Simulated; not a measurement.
# BSiHCl3F: single-point calculation

System: BSiHCl3F, multiplicity 3, SMILES FB[Si](Cl)(Cl)Cl.
Method: BLYP/cc-pVDZ, UKS.

The geometry is that of the parent species in another charge or spin state. The geometry comes from this level: PBE0-D4/def2-TZVP.

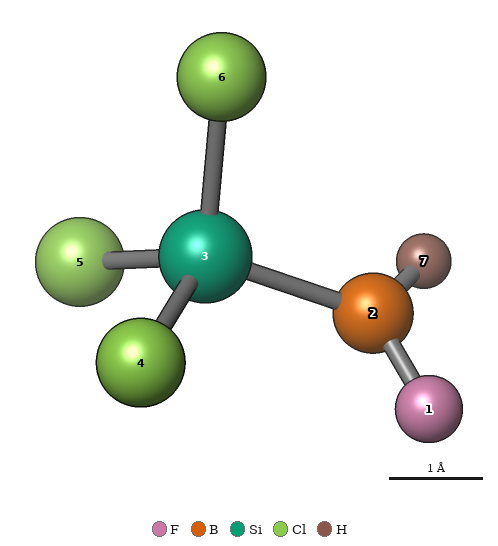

Fig. 1: The input geometry (ball-and-stick view, seen at a tilt; atoms are numbered from 1 in the order of the input).

Key numbers

```json
{"quantity": "outcome", "value": "converged"}
{"quantity": "total energy", "value": "−1795.403293 hartree"}
{"quantity": "basis functions", "value": "105"}
{"quantity": "⟨S²⟩", "value": "2.002"}
{"quantity": "SCF solution under orbital rotations", "value": "stable"}
{"quantity": "HOMO (either spin)", "value": "−3.21 eV"}
{"quantity": "LUMO (either spin)", "value": "−6.62 eV"}
{"quantity": "hardware", "value": "1 thread of Intel Xeon (Granite Rapids), 144 GiB of memory available, shared host"}
{"quantity": "wall time", "value": "12 s"}
{"quantity": "peak memory", "value": "0.42 GiB"}
```

The input
```yaml
crystal:
  periodic: [false, false, false]
  atoms:
    - {symbol: F, position_ang: [0.412600, -2.140300, 0.571400]}
    - {symbol: B, position_ang: [0.749400, -0.871400, 0.578200]}
    - {symbol: Si, position_ang: [-0.428200, 0.497200, -0.352500]}
    - {symbol: Cl, position_ang: [-2.064500, -0.323500, -1.245700]}
    - {symbol: Cl, position_ang: [0.683900, 1.457800, -1.771400]}
    - {symbol: Cl, position_ang: [-1.049900, 1.866500, 1.030000]}
    - {symbol: H, position_ang: [1.758100, -0.554500, 1.144300]}
basis:
  gaussian: {orbitals: cc-pVDZ}
magnetization: {spin_polarized: true, initial_magnetization: 2}
output: {orbitals: {seedname: orbitals}}
hamiltonian: {xc: {name: BLYP}}
accuracy: high
```

Launch command:
```bash
dft run run.yaml --threads 1 --pin off --max-ram 2610MiB --events-out events.jsonl --progress --plain --runs-dir runs
```

Output
```
Functional definition: BLYP
  name "BLYP"
  parameter beta = 0.0042
  parameter a = 0.04918
  parameter b = 0.132
  parameter c = 0.2533
  parameter d = 0.349
  exchange = b88_x(beta = beta)
  correlation = lyp_c(a = a, b = b, c = c, d = d)
2378 factors; integrals over basis functions are off by at most 7.5e-8 eV
mean field evaluation 1: about -48848.1988 eV, gradient 2.9e1 eV
mean field evaluation 2: about -48813.9379 eV, gradient 8.2e1 eV
mean field evaluation 4: about -48854.9795 eV, gradient 1.1e1 eV
mean field evaluation 8: about -48855.4107 eV, gradient 5.1e-1 eV
mean field evaluation 16: about -48855.4124 eV, gradient 1.8e-4 eV
mean field evaluation 32: about -48851.8357 eV, gradient 1.3e1 eV
mean field -48855.41241976 eV, -1795.4032910381 hartree, gradient 5.2e-8 eV, S^2 2.002401; 3 other end points of the search recorded, 0 dependent functions left out
reference -48855.41248019 eV, -1795.4032932589 hartree; 41, 39 occupied and 64, 66 virtual orbitals, 2378 factors
Total energy: -48855.41248019 eV, -1795.4032932589 hartree
```
